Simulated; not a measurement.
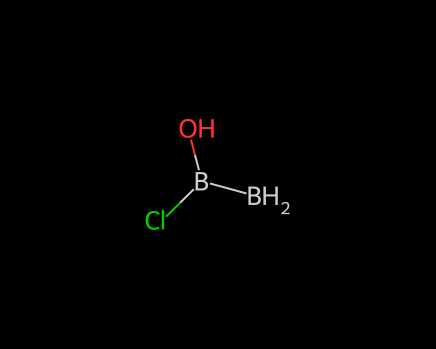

Structural formula above. Computed geometry: PBE0-D4/def2-TZVP optimisation. No frequency run is at hand to confirm it as a minimum.

Describe the 3D structure.

Formula B₂ClH₃O. Its SMILES string is `BB(O)Cl`. It has no ring. Among its groups: B–H bond. The point group is Cs. Coordination: 2 B trigonal planar; 1 O bent.

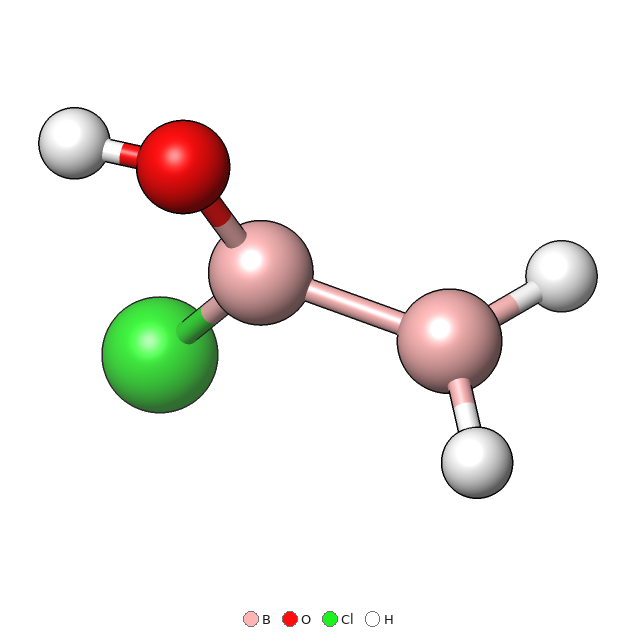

Timing: the PBE0-D4/def2-TZVP relaxation behind this (7 atoms in its input) took 25 s on 2 threads of Arm Neoverse V1. The host was shared, so the time is rough. The program was a development build.
